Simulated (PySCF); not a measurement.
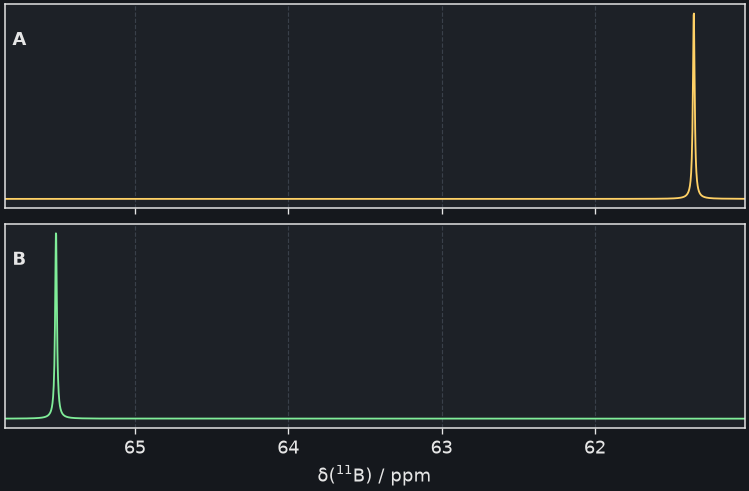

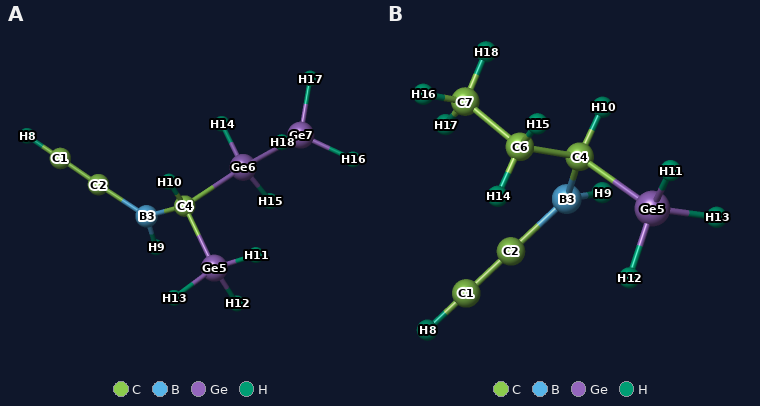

Related molecules: A is C₃H₁₁BGe₃, SMILES C#CB[C@@H]([GeH3])[GeH2][GeH3], singlet; B is C₅H₁₁BGe, SMILES C#CB[C@H]([GeH3])CC, singlet. GIAO ¹¹B shifts against BF₃.OEt₂, PBE0/pcSseg-1 in PySCF, at a GFN2-xTB geometry (no frequency check); fully decoupled, line heights follow the number of nuclei within a panel, widths are arbitrary (no quadrupolar broadening); values of one conformer, averaged over methyl-type rotors and exact or near symmetry; other conformers aren't averaged in.

Q: How does the ¹¹B shift respond?

A: From A (61.4 ppm) to B (65.5 ppm) the nucleus is deshielded by 4.2 ppm.

Limits of at least one run: relativity, spin-orbit coupling included, is left out, which matters for Ge nuclei and their neighbours; the tight-binding geometry is rougher than a DFT one and adds to the error.

Run times: of two timed runs behind this (PBE0/pcSseg-1 NMR shielding; inputs of 18 atoms), the shorter took 77 s of wall time and the longer 2.1 min, on one thread of Arm Neoverse N1. The hosts were shared with other jobs.
